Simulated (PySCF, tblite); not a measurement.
# C₄H₁₀AlBrO: geometry, infrared bands and NMR shifts

Wanted: the infrared bands and NMR shifts of C₄H₁₀AlBrO (`[Br][AlH2-][O+]1CCCC1`), by calculation.

Programs: tblite 0.8.0 and PySCF 2.14.0, with density-fitted response routines of our own. Each step states its level of theory. These are calculated values for one molecule in the gas phase, unless marked as measured. Atoms are numbered from 0 throughout.

## Step 1: The starting structure

17 atoms, charge 0, multiplicity 1; geometry from: force field or distance geometry start.

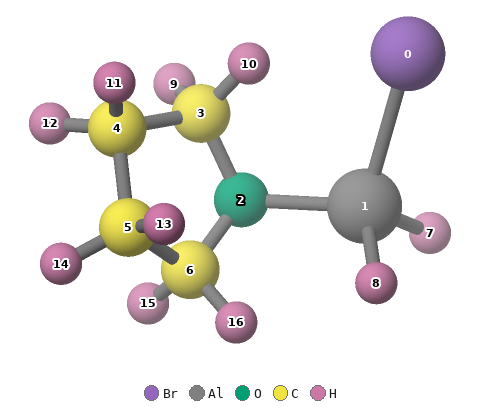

The starting geometry (bromine purple, aluminium grey, oxygen teal, carbon yellow, hydrogen pink), atoms numbered.

## Step 2: Relaxing the molecule with GFN2-xTB

Job settings and geometry (Å):

```
{"job": {"kind": "relax", "xc": "GFN2-xTB", "basis": "xTB"}, "charge": 0, "multiplicity": 1}
Br     1.594500     2.582300     1.451600
Al     2.091200     0.522800     0.382200
O      0.654100     0.122900    -0.636400
C     -0.393800     1.017700    -0.492000
C     -1.636700     0.257200    -0.103100
C     -1.121700    -1.094400     0.302400
C      0.202400    -1.153000    -0.414700
H      3.425700     0.715700    -0.450500
H      2.287000    -0.669000     1.442800
H     -0.589400     1.473400    -1.479400
H     -0.216200     1.797600     0.264500
H     -2.184600     0.668200     0.751100
H     -2.328100     0.122000    -0.957900
H     -0.997500    -1.079700     1.394800
H     -1.791000    -1.898800    -0.009200
H      0.101700    -1.633400    -1.406400
H      0.895500    -1.739500     0.249200
```

Run with:

```sh
OMP_NUM_THREADS=1 python probes_run.py task.json out
```

The driver reads the jobs from task.json and runs them one after another.

The log of the run:

```text
step      E/eV     max force
  0    -625.00074    2.882
  1    -625.32256    2.080
  2    -625.51706    1.165
  3    -625.65240    0.933
  4    -625.72532    0.676
  5    -625.77762    0.571
  6    -625.80931    0.458
  7    -625.84289    0.456
  8    -625.87295    0.440
  9    -625.89639    0.428
 10    -625.92193    0.441
 11    -625.95234    0.484
 12    -625.97994    0.424
 13    -626.00286    0.381
 14    -626.01973    0.278
 15    -626.02863    0.232
 16    -626.03377    0.200
 17    -626.03698    0.168
 18    -626.03926    0.127
 19    -626.04136    0.119
 20    -626.04327    0.128
 21    -626.04501    0.135
 22    -626.04639    0.115
 23    -626.04735    0.084
 24    -626.04807    0.077
 25    -626.04872    0.072
 26    -626.04936    0.095
 27    -626.04997    0.092
 28    -626.05052    0.065
 29    -626.05101    0.062
 30    -626.05143    0.058
 31    -626.05178    0.060
 32    -626.05212    0.041
 33    -626.05249    0.058
 34    -626.05289    0.055
 35    -626.05330    0.060
 36    -626.05366    0.044
 37    -626.05399    0.050
 38    -626.05435    0.051
 39    -626.05477    0.065
 40    -626.05531    0.066
 41    -626.05596    0.091
 42    -626.05662    0.091
 43    -626.05719    0.063
 44    -626.05770    0.064
 45    -626.05828    0.066
 46    -626.05910    0.089
 47    -626.06022    0.098
 48    -626.06154    0.128
 49    -626.06295    0.132
 50    -626.06450    0.109
 51    -626.06630    0.143
 52    -626.06841    0.132
 53    -626.07078    0.129
 54    -626.07306    0.124
 55    -626.07463    0.121
 56    -626.07191    0.223
 57    -626.07683    0.108
 58    -626.07781    0.084
 59    -626.08024    0.078
 60    -626.08123    0.078
 61    -626.08215    0.080
 62    -626.08296    0.061
 63    -626.08361    0.050
 64    -626.08415    0.071
 65    -626.08464    0.068
 66    -626.08554    0.049
 67    -626.08594    0.037
 68    -626.08633    0.041
 69    -626.08662    0.043
 70    -626.08708    0.065
 71    -626.08779    0.084
 72    -626.08871    0.084
 73    -626.08949    0.064
 74    -626.09003    0.052
 75    -626.09046    0.059
 76    -626.09082    0.059
 77    -626.09121    0.054
 78    -626.09161    0.044
 79    -626.09201    0.042
 80    -626.09243    0.036
 81    -626.09278    0.029
 82    -626.09299    0.026
 83    -626.09315    0.027
 84    -626.09327    0.025
 85    -626.09340    0.026
 86    -626.09360    0.028
 87    -626.09383    0.032
 88    -626.09403    0.029
 89    -626.09419    0.024
 90    -626.09435    0.025
 91    -626.09453    0.034
 92    -626.09475    0.042
 93    -626.09499    0.041
 94    -626.09519    0.031
 95    -626.09538    0.029
 96    -626.09559    0.034
 97    -626.09581    0.039
 98    -626.09604    0.034
 99    -626.09626    0.029
100    -626.09647    0.028
101    -626.09665    0.032
102    -626.09683    0.027
103    -626.09699    0.025
104    -626.09716    0.029
105    -626.09738    0.032
106    -626.09759    0.028
107    -626.09773    0.026
108    -626.09780    0.018
109    -626.09785    0.017
110    -626.09790    0.018
111    -626.09795    0.018
112    -626.09801    0.018
113    -626.09804    0.012
114    -626.09806    0.006
```

Along the way: (not every step is listed)

| step | energy from step 0 (eV) | largest force (eV/Å) |
| --- | --- | --- |
| 0 | 0.0000 | 2.8822 |
| 1 | -0.3218 | 2.0800 |
| 2 | -0.5163 | 1.1648 |
| 3 | -0.6517 | 0.9330 |
| 4 | -0.7246 | 0.6763 |
| 5 | -0.7769 | 0.5710 |
| 6 | -0.8086 | 0.4581 |
| 7 | -0.8422 | 0.4565 |
| 8 | -0.8722 | 0.4398 |
| 18 | -1.0385 | 0.1271 |
| 28 | -1.0498 | 0.0655 |
| 38 | -1.0536 | 0.0511 |
| 48 | -1.0608 | 0.1282 |
| 58 | -1.0771 | 0.0845 |
| 68 | -1.0856 | 0.0412 |
| 78 | -1.0909 | 0.0445 |
| 88 | -1.0933 | 0.0287 |
| 98 | -1.0953 | 0.0343 |
| 108 | -1.0971 | 0.0183 |
| 109 | -1.0971 | 0.0173 |
| 110 | -1.0972 | 0.0178 |
| 111 | -1.0972 | 0.0185 |
| 112 | -1.0973 | 0.0181 |
| 113 | -1.0973 | 0.0121 |
| 114 | -1.0973 | 0.0063 |

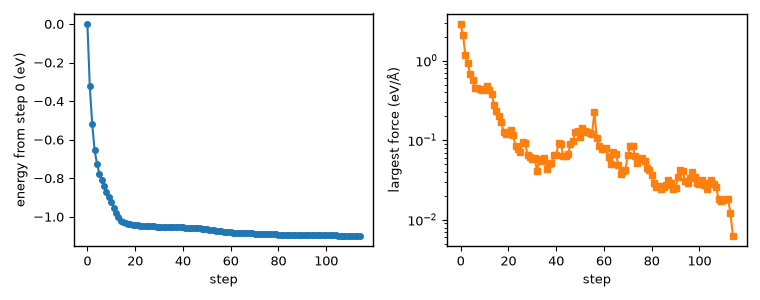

Energy and force, step by step.

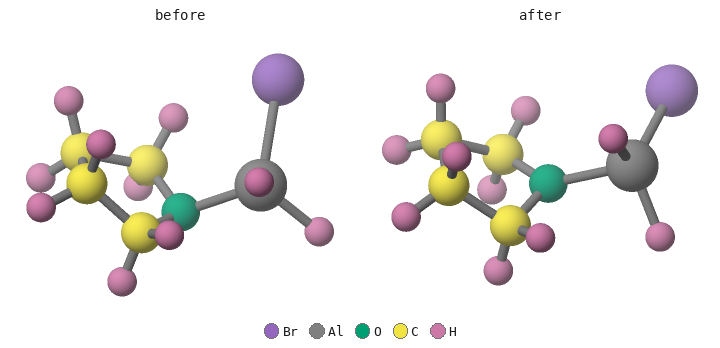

The geometry before (left) and after (right).

Distances of close pairs at the start and the end, largest changes first:

| bond | before (Å) | after (Å) | change (Å) |
| --- | --- | --- | --- |
| Br0–Al1 | 2.373 | 2.266 | -0.107 |
| Al1–O2 | 1.806 | 1.874 | +0.068 |
| Al1–H8 | 1.607 | 1.560 | -0.047 |
| O2–C6 | 1.372 | 1.419 | +0.047 |
| C4–C5 | 1.502 | 1.542 | +0.039 |
| O2–C3 | 1.386 | 1.423 | +0.037 |
| C6–H16 | 1.125 | 1.091 | -0.033 |
| Al1–H7 | 1.585 | 1.555 | -0.030 |

The end geometry stands in the next job.

## Step 3: Infrared spectrum with GFN2-xTB

Job settings and geometry (Å):

```
{"job": {"kind": "ir", "xc": "GFN2-xTB", "basis": "xTB"}, "charge": 0, "multiplicity": 1}
Br     2.248197     2.791846     1.058165
Al     2.201670     0.551829     0.717886
O      0.614990     0.330285    -0.254813
C     -0.574782     1.063076    -0.521637
C     -1.707692     0.198964     0.047135
C     -1.086072    -1.208482     0.141689
C      0.292527    -1.030777    -0.492877
H      3.179043    -0.043125    -0.334812
H      1.884219    -0.325568     1.968020
H     -0.677995     1.187577    -1.606338
H     -0.487645     2.044021    -0.052788
H     -2.005680     0.555462     1.031247
H     -2.578365     0.220754    -0.604848
H     -0.979474    -1.510130     1.182874
H     -1.673083    -1.961382    -0.379161
H      0.267292    -1.212883    -1.573131
H      1.075853    -1.639439    -0.037597
```

The log of the run:

```text
mode    cm-1     km/mol
  1      37.1      0.09
  2      52.2      1.78
  3      79.5      0.66
  4      88.3      3.74
  5     162.1      0.22
  6     285.3      4.53
  7     338.7     19.57
  8     426.6     93.97
  9     439.5      1.61
 10     500.7      5.55
 11     633.9      1.05
 12     660.9      3.90
 13     692.2    638.11
 14     791.6    408.29
 15     822.8      4.12
 16     869.0      4.50
 17     948.7     50.00
 18     963.0     31.53
 19     987.6      1.39
 20     990.7      3.91
 21    1085.7     40.51
 22    1097.9      7.68
 23    1111.0      1.37
 24    1175.5      9.94
 25    1179.1      4.76
 26    1204.2      3.58
 27    1228.8      5.94
 28    1285.6      2.28
 29    1286.3      2.40
 30    1310.6      3.35
 31    1317.3      3.07
 32    1453.0      1.09
 33    1464.4      1.52
 34    1472.8      4.04
 35    1493.5      7.09
 36    1713.1    358.22
 37    1750.2    173.70
 38    2927.6     16.02
 39    2931.3     29.48
 40    2981.0      8.90
 41    3000.5      4.39
 42    3011.9      2.21
 43    3026.3     22.15
 44    3031.0     16.28
 45    3036.4     25.13
```

Which atoms move in the most intense modes:

| cm⁻¹ | km/mol | atoms |
| --- | --- | --- |
| 427 | 94.0 | H7 40 %, H8 37 %, Al1 12 % |
| 692 | 638.1 | H8 48 %, H7 37 %, Al1 10 % |
| 792 | 408.3 | H8 47 %, H7 46 % |
| 949 | 50.0 | C6 25 %, C3 24 %, O2 21 %, H16 10 % |
| 963 | 31.5 | C4 15 %, C5 14 %, H10 13 %, H16 13 % |
| 1086 | 40.5 | O2 32 %, C3 23 %, C6 21 % |
| 1713 | 358.2 | H8 83 %, H7 12 % |
| 1750 | 173.7 | H7 84 %, H8 13 % |

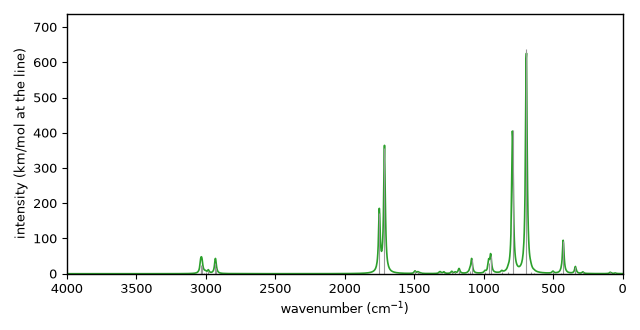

The infrared spectrum from these modes, unscaled. Lines are broadened to a width of 14 cm⁻¹ (Lorentzian).

## Step 4: Nuclear shieldings: PBE0/pcSseg-1

Same as in step 3 but for these lines:

```diff
@@ -1,2 +1,2 @@
-{"job": {"kind": "ir", "xc": "GFN2-xTB", "basis": "xTB"}, "charge": 0, "multiplicity": 1}
+{"job": {"kind": "nmr", "xc": "PBE0", "basis": "pcSseg-1"}, "charge": 0, "multiplicity": 1}
 Br     2.248197     2.791846     1.058165
```

Level: GIAO PBE0/pcSseg-1 NMR shielding, non-relativistic, gas phase.

The log of the run:

```text
coarse grid: 64304 points
cycle   1  E = -3049.2743972454  dE = -4.390e-01  |g| = 7.889e-01  |ddm| = 3.636e+00
cycle   2  E = -3049.2711454617  dE =  3.252e-03  |g| = 5.870e-01  |ddm| = 6.725e-01
cycle   3  E = -3049.3129473010  dE = -4.180e-02  |g| = 2.411e-01  |ddm| = 4.432e-01
cycle   4  E = -3049.3225212402  dE = -9.574e-03  |g| = 3.505e-02  |ddm| = 1.497e-01
cycle   5  E = -3049.3227110296  dE = -1.898e-04  |g| = 1.153e-02  |ddm| = 3.397e-02
cycle   6  E = -3049.3227421915  dE = -3.116e-05  |g| = 1.353e-03  |ddm| = 9.664e-03
cycle   7  E = -3049.3227424736  dE = -2.821e-07  |g| = 3.946e-04  |ddm| = 1.434e-03
final grid: 134728 points
cycle   8  E = -3049.3226816282  dE = -9.231e-08  |g| = 3.778e-04  |ddm| = 2.053e-03
cycle   9  E = -3049.3226816307  dE = -2.451e-09  |g| = 3.633e-04  |ddm| = 6.859e-04
cycle  10  E = -3049.3226816573  dE = -2.665e-08  |g| = 3.656e-05  |ddm| = 3.234e-04
cycle  11  E = -3049.3226816576  dE = -2.710e-10  |g| = 7.350e-06  |ddm| = 3.540e-05
converged SCF energy = -3049.3226816576

GIAO shielding tensors (ppm)
atom      isotropic    diamagn.    paramagn.     s11        s22        s33       span
  0 Br    2799.962    3126.065    -326.103   2572.004   2907.645   2920.236    348.232
  1 Al     416.852     794.875    -378.023    385.434    425.262    439.861     54.428
  2 O      277.460     403.367    -125.907    194.248    293.669    344.464    150.216
  3 C      115.678     245.028    -129.350     69.977    106.375    170.683    100.706
  4 C      160.812     251.188     -90.376    131.257    173.993    177.186     45.929
  5 C      160.945     250.490     -89.546    133.330    172.734    176.770     43.440
  6 C      115.749     247.075    -131.326     71.449    108.006    167.793     96.343
  7 H       27.416      29.474      -2.058     23.055     26.079     33.112     10.058
  8 H       27.535      30.304      -2.768     23.333     26.761     32.512      9.179
  9 H       27.983      29.901      -1.918     22.387     26.888     34.675     12.288
 10 H       26.494      29.808      -3.314     19.917     28.776     30.788     10.871
 11 H       29.536      30.606      -1.071     24.954     27.264     36.389     11.435
 12 H       29.761      29.810      -0.049     24.842     27.045     37.398     12.556
 13 H       29.542      30.770      -1.227     25.188     26.966     36.473     11.285
 14 H       29.805      29.742       0.063     24.889     26.908     37.618     12.728
 15 H       28.084      30.503      -2.419     22.428     26.759     35.063     12.635
 16 H       27.001      30.492      -3.491     21.825     26.774     32.405     10.580
```

Wall time 80 s (1 thread of Arm Neoverse N1, shared host); peak memory 1 GiB.

The references, computed at this level on geometries of the same kind, shield at (ppm): ¹H TMS 31.72, ¹³C TMS 186.9, ¹⁷O H2O 336.1, ²⁷Al AlH4- 490.0, ⁷⁹Br HBr 2622. Their shielding less the atom's gives the shift. The references are single molecules in the gas phase, so shifts against H2O, NH3, PH3, H3PO4 or CFCl3 are not on the usual liquid scales and can be off by tens of ppm. Shifts against hydride references such as AlH4− lie on their own scale. Atoms listed in one row are averaged.

| atoms | environment | σ (ppm) | δ (ppm) |
| --- | --- | --- | --- |
| C3, C6 | sp3 CH2 bonded to O | 115.7 | 71.2 |
| C4, C5 | sp3 CH2 in a ring | 160.9 | 26.0 |
| H9, H10, H15, H16 | hydrogen on an sp3 CH2 bonded to O | 27.39 | 4.33 |
| H7, H8 | hydrogen on an aluminium bonded to Br, O | 27.48 | 4.24 |
| H11, H12, H13, H14 | hydrogen on an sp3 CH2 in a ring | 29.66 | 2.06 |
| Br0 | bromine bonded to Al | 2800 | -178 |
| Al1 | aluminium bonded to Br, O, 2 H | 416.9 | 73.1 |
| O2 | donor oxygen of a Lewis adduct | 277.5 | 58.6 |

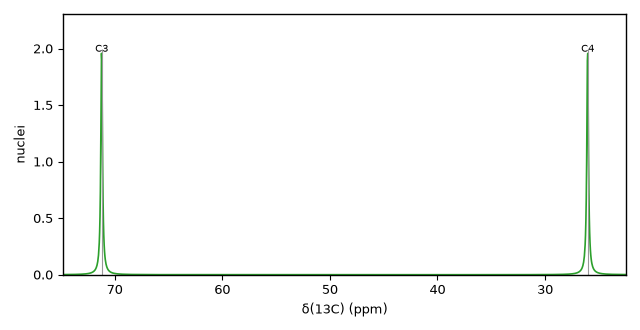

¹³C lines at the computed shifts, without couplings. Lines are broadened to a width of 0.18 ppm (Lorentzian).

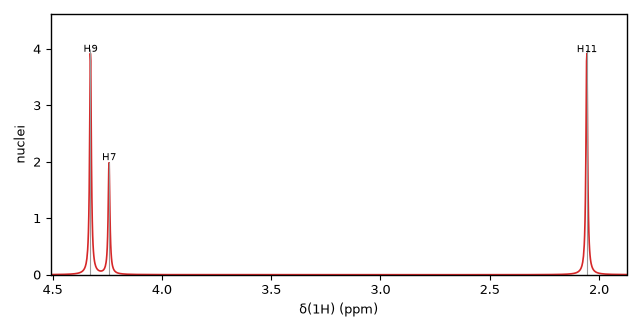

¹H lines at the computed shifts, without couplings. Lines are broadened to a width of 0.01 ppm (Lorentzian).

Charges from the same density, by scheme (e):

| atoms | Mulliken | IAO | Hirshfeld | ESP fit |
| --- | --- | --- | --- | --- |
| Br0 | -0.46 | -0.36 | -0.23 | -0.32 |
| Al1 | 0.84 | 0.61 | 0.31 | 0.57 |
| O2 | -0.65 | -0.33 | -0.05 | -0.27 |
| C3, C6 | 0.07 | -0.06 | 0.03 | 0.08 |
| C4, C5 | -0.26 | -0.28 | -0.06 | -0.05 |

Hirshfeld charges:

Br0 -0.23; Al1 0.31; O2 -0.05; C3 0.03; C4 -0.06; C5 -0.06; C6 0.03; H7 -0.20; H8 -0.20; H9 0.05; H10 0.05; H11 0.05; H12 0.05; H13 0.05; H14 0.05; H15 0.05; H16 0.06

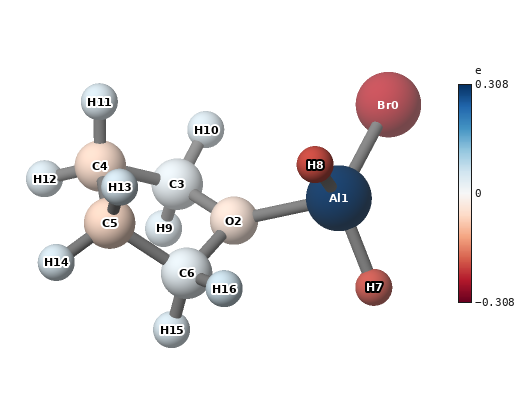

Hirshfeld charges, as colours on the atoms.

Mayer bond orders: Br0–Al1 0.86, Al1–O2 0.31, O2–C3 0.80, C3–C4 1.04, C4–C5 1.03, C5–C6 1.04, C6–O2 0.80.

Ring of atoms O2, C3, C4, C5, C6: NICS(0) -8.2, NICS(1) -3.8, NICS(1)zz -6.0 ppm (means of both faces).

The fields below are evaluated on a grid from the run's orbitals.

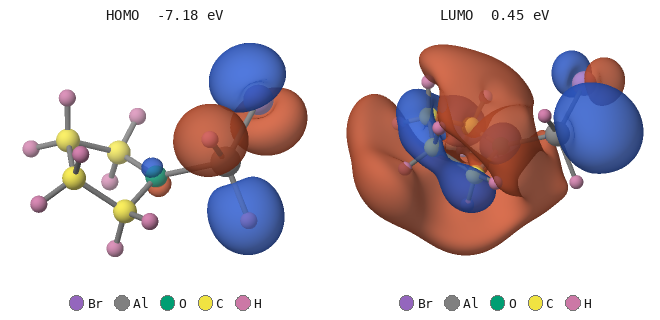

PBE0/pcSseg-1 orbitals near the gap, drawn at the value that encloses 70 % of each; the two colours are the two signs.

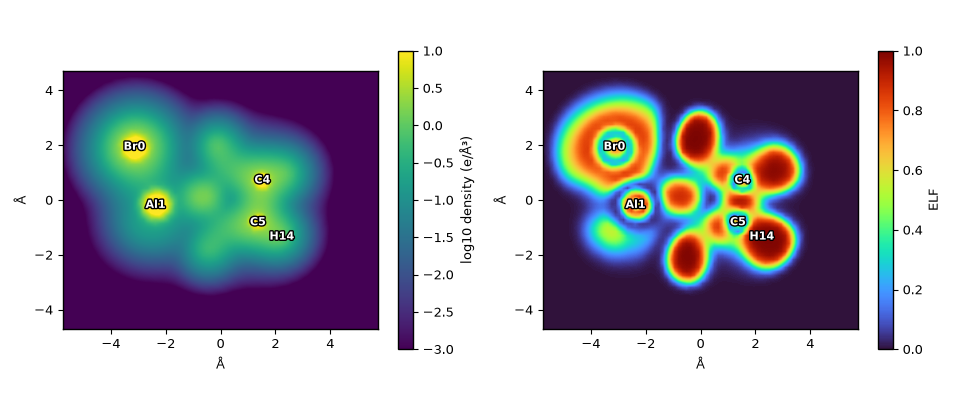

Density (left) and ELF (right) in a plane through or near 5 of the atoms.

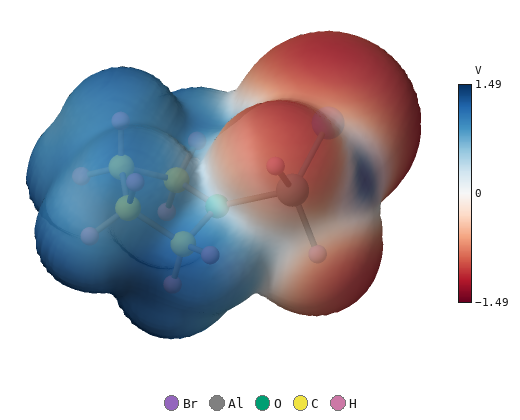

The potential that a unit positive charge feels on the 0.002 e/bohr³ surface, from -1.16 V near Br0 to 1.49 V near H15.

## Step 5: Summary of results

| quantity | value |
| --- | --- |
| strongest single infrared mode (GFN2-xTB) | 692 cm⁻¹, 638 km/mol |
| zero-point energy (GFN2-xTB) | 82.0 kcal/mol |
| ¹³C shifts against TMS (PBE0/pcSseg-1, means over atoms taken as alike) | 71.2, 26.0 ppm |
| ¹H shifts against TMS (PBE0/pcSseg-1, means over atoms taken as alike) | 4.33, 4.24, 2.06 ppm |
| ⁷⁹Br shifts against HBr (PBE0/pcSseg-1) | -178 ppm |
| ²⁷Al shifts against AlH4- (PBE0/pcSseg-1) | 73.1 ppm |
| ¹⁷O shifts against H2O (PBE0/pcSseg-1) | 58.6 ppm |
| surface potential, least and greatest | -1.16 V and 1.49 V |

In words: Over 114 steps the energy fell by 1.097 eV; of the close pairs, Br0–Al1 changed most, 2.373 to 2.266 Å. No mode is imaginary among the 45: a minimum at this level. The strongest single mode, at 692 cm⁻¹, moves mainly H8 and H7. Unscaled tight-binding wavenumbers are off by several per cent, some by more. Its intensities can rank the bands wrongly. The most deshielded hydrogen is H9, H10, H15, H16 (mean) (hydrogen on an sp3 CH2 bonded to O), at 4.33 ppm: its carbon carries O, hence the downfield position. At PBE0/pcSseg-1: The largest span, 348 ppm, is at Br0, where the paramagnetic term is -326 ppm. Spin-orbit coupling is left out, which matters for shieldings and couplings at and beside the heavy atoms.
